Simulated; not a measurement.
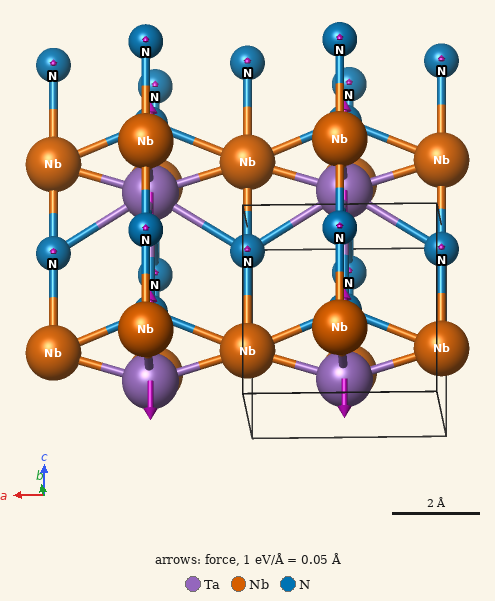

Starting geometry of crystalline TaNb2N3 (a generated structure, set up in P4mm) (coarse preliminary run) with the computed forces as purple arrows. Style: ball-and-stick. Shown: the cell of the calculation, repeated 2 × 1 × 2 with one cell outlined, from a free direction.

Computed with an electronic-structure code, DFT PBE, scalar-relativistic, plane waves, PAW. (plane-wave cutoff 420 eV; k-point mesh 4 × 4 × 4; occupations gaussian; smearing width 0.1 eV; no spin polarisation; cell and atoms relaxed; force threshold 0.04 eV/Å; at most 70 steps)

### Is this structure relaxed? If not, where do the atoms go?

It isn't relaxed: the largest force vector, on the Ta atom, is 18.77 eV/Å. The final displacements follow the starting forces only in part (cosine between the two patterns 0.58). The Ta atom moves most relative to the cell: 1.03 Å along −c. By element the largest moves are Ta 1.03 Å, N 0.46 Å, Nb 0.43 Å. Cell: a = b 4.516 → 4.306 Å (−4.7 %), c 4.501 → 4.247 Å (−5.6 %). Volume −14.2 %. Near-neighbour distances that change, for instance: Nb–Ta 4.420 → 3.024 Å, N–Ta 2.855 → 2.123 Å, Nb–Ta 2.364 → 3.024 Å, N–Ta 2.670 → 2.153 Å. New near contacts form: Nb–Ta (4.42 → 3.02 Å). Bond angles that change, for instance: Ta–N–Ta 115.5° → 180.0°, Ta–Nb–Ta 145.5° → 90.8°, N–Nb–N 134.6° → 180.0°. The space group (tolerance 0.01 Å) goes from P4mm (No. 99) to P4/mmm (No. 123). After 8 accepted moves (9 points after the start) the energy has fallen by 2377 meV per atom. The largest force component goes from 19 to 0.0043 eV/Å. Pressure: 20.90 GPa at the start and −0.27 GPa at the end. At 1 point the geometry stayed and the basis and grid were re-selected for the new cell (energy shift of 2.2 meV per atom at most each time). Cost: 2.3 min on 1 thread of AMD EPYC (Zen 3) (shared host), peak memory 0.4 GiB.
